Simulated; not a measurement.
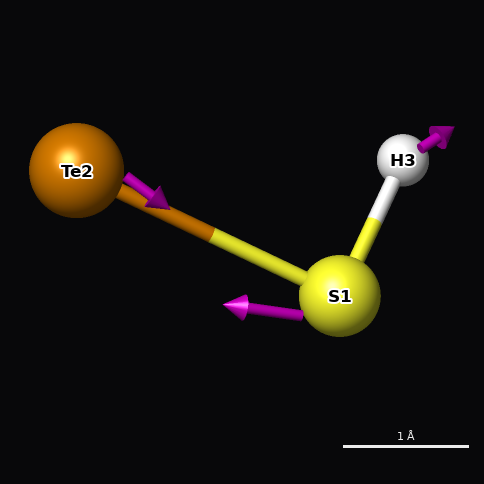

Arrows show the forces on the atoms, 1 Å of arrow for 1 eV/Å; forces under a tenth of the largest aren't drawn. State: neutral, doublet. Level of theory: ωB97M-V/def2-TZVPP.

### On which atom is the force largest, and how large is it?

On S1: 0.67 eV/Å.

### Along which bond is the force strongest?

S1–Te2, now 2.375 Å: the forces pull its atoms together, so a first step downhill shortens it.

List the force components in the frame of the picture (x right, y up, z towards the viewer), in eV/Å.

| atom | Fx | Fy | Fz |
| --- | --- | --- | --- |
| S1 | −0.63 | 0.09 | 0.21 |
| Te2 | 0.36 | −0.27 | −0.04 |
| H3 | 0.28 | 0.18 | −0.17 |

The run behind this (3 atoms in its input) took 18 s on 2 threads of Arm Neoverse V2. The host was shared, so the time is rough. The program was a development build.
